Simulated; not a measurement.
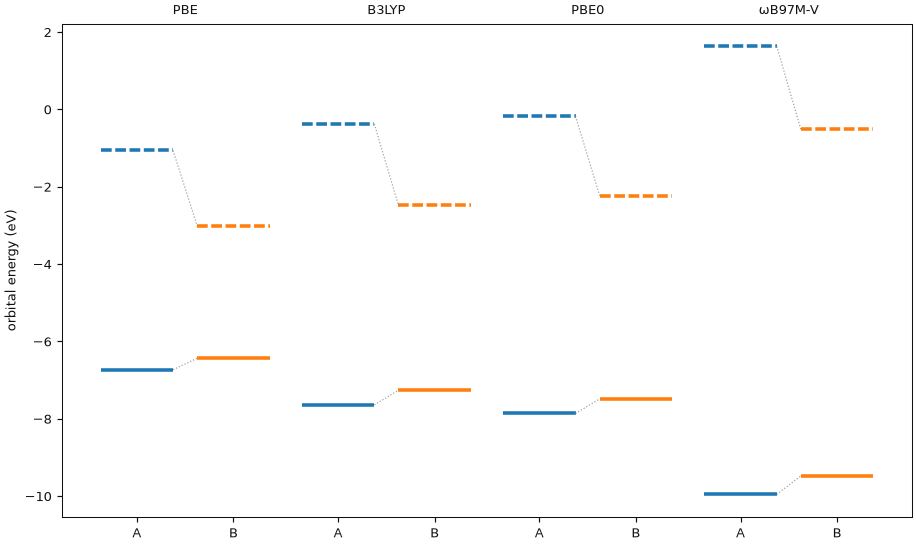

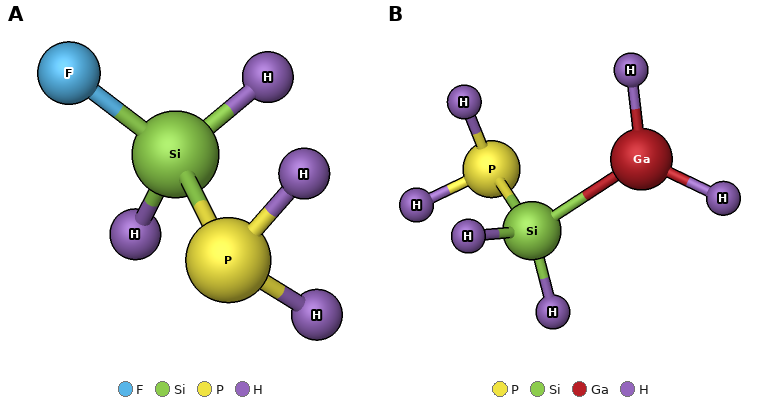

One change: A, SiPH₄F (SMILES F[SiH2]P), becomes B, GaSiPH₆ (SMILES P[SiH2][GaH2]). F on Si is replaced by GaH₂. HOMO (solid) and LUMO (dashed) computed in def2-TZVPP at PBE0-D4/def2-TZVP geometries, both minima by their frequencies, gas phase. Empty levels above zero depend strongly on the basis.

Question: What does the change do to HOMO and LUMO?

Answer: PBE: the HOMO rises by 0.29 eV, the LUMO falls by 1.96 eV, and the separation goes from 5.67 to 3.42 eV. B3LYP: the HOMO rises by 0.38 eV, the LUMO falls by 2.10 eV, and the separation goes from 7.26 to 4.78 eV. PBE0: the HOMO rises by 0.38 eV, the LUMO falls by 2.05 eV, and the separation goes from 7.68 to 5.25 eV. ωB97M-V: the HOMO rises by 0.48 eV, the LUMO falls by 2.15 eV, and the separation goes from 11.58 to 8.96 eV.

Question: Do the functionals agree on the effect?

Answer: They agree on the direction for both levels; the HOMO shift lies between 0.29 and 0.48 eV and the LUMO shift between −2.15 and −1.96 eV, while the separations themselves differ by up to 5.9 eV between functionals.
